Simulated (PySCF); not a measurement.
```xyz
2

Te    0.0000    0.0000   -0.8981
Se    0.0000    0.0000    1.4599
```

Core potentials replace the inner electrons of Te.

Level of theory: PySCF 2.14.0, PBE0/cc-pVTZ(-PP), non-relativistic Hamiltonian with scalar-relativistic core potentials where named, at a bond length of 2.358 Å.

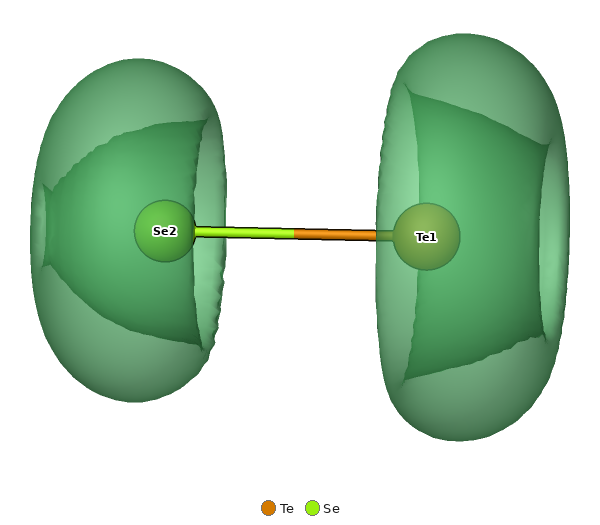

TeSe (triplet). Isosurface of the ELF at 0.75 (green), seen from one side. Core shells and regions of very low density are left out.

**Describe the localisation domains.**

At this value the surface marks out one ring or bowl of non-bonding electrons around Se and one ring or bowl of non-bonding electrons around Te.

Values along some short contacts:
Te–Se (2.36 Å): the ELF peaks at about 0.70 between the atoms.
